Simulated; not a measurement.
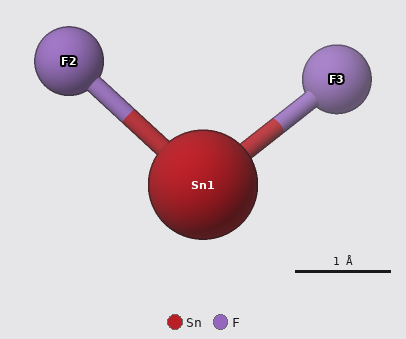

**Figure 1.** The structure as given in the input (ball-and-stick view, seen at a tilt; atoms are numbered from 1 in the order of the input). Sticks mark near contacts. Bond lengths as drawn: F–Sn 1.93 Å.

Run report: SnF2, single-point calculation

SnF2, set up with RKS PBE1PBE/def2-TZVPP.

The geometry comes from this level: PBE0-D4/def2-TZVP.

### Input file
```yaml
crystal:
  periodic: [false, false, false]
  atoms:
    - {symbol: Sn, position_ang: [0.005430, -0.007548, -0.863456]}
    - {symbol: F, position_ang: [1.430626, -0.018342, 0.440941]}
    - {symbol: F, position_ang: [-1.436066, 0.025890, 0.422515]}
basis:
  gaussian: {orbitals: def2-TZVPP}
hamiltonian: {xc: {name: PBE1PBE}}
scf: {omitted_lower_state_checks: [starts]}
output: {forces: true}
```

Machine: 4 threads of AMD EPYC, 31 GiB of memory available, shared host.

Launched with:
```bash
dft run in.yaml --threads 4 --pin off --events-out ev --progress --plain --max-ram 3916MiB
```

### The program's output
```
Error: YAML parse error: error: line 9 column 19: hamiltonian.xc: no functional is named "PBE1PBE"; the names, which are not case-sensitive, are SVWN5, SPW92, PBE, PBE0, PBEsol, revPBE, revPBE0, RPBE, rPW86-PBE, HSE06, wPBEh, LC-wPBE, HISS, HF, BLYP, B3LYP, B3LYP5, BHLYP, CAM-B3LYP, r2SCAN, r2SCANh, r2SCAN0, r2SCAN50, B97, wB97, wB97X, wB97X-V, B97M-V, wB97M-V, B2PLYP, B2GP-PLYP, PBE0-DH, PBE-QIDH
  --> <input>:9:19
   |
 7 | basis:
 8 |   gaussian: {orbitals: def2-TZVPP}
 9 | hamiltonian: {xc: {name: PBE1PBE}}
   |                   ^ hamiltonian.xc: no functional is named "PBE1PBE"; the names, which are not case-sensitive, are SVWN5, SPW92, PBE, PBE0, PBEsol, revPBE, revPBE0, RPBE, rPW86-PBE, HSE06, wPBEh, LC-wPBE, HISS, HF, BLYP, B3LYP, B3LYP5, BHLYP, CAM-B3LYP, r2SCAN, r2SCANh, r2SCAN0, r2SCAN50, B97, wB97, wB97X, wB97X-V, B97M-V, wB97M-V, B2PLYP, B2GP-PLYP, PBE0-DH, PBE-QIDH
10 | scf: {omitted_lower_state_checks: [starts]}
11 | output: {forces: true}
   |
```

### What the run reported

| quantity | value |
| --- | --- |
| outcome | refused by the program |

### What went wrong

This input holds a deliberate fault: method. The program refused the input: “YAML parse error: error: line 9 column 19: hamiltonian.xc: no functional is named "PBE1PBE" …”

Cost: the run behind this (3 atoms in its input) lasted 0.05 s of wall time on 4 threads of AMD EPYC 7R43. The machine was shared, so the time is rough. The program was a development build.
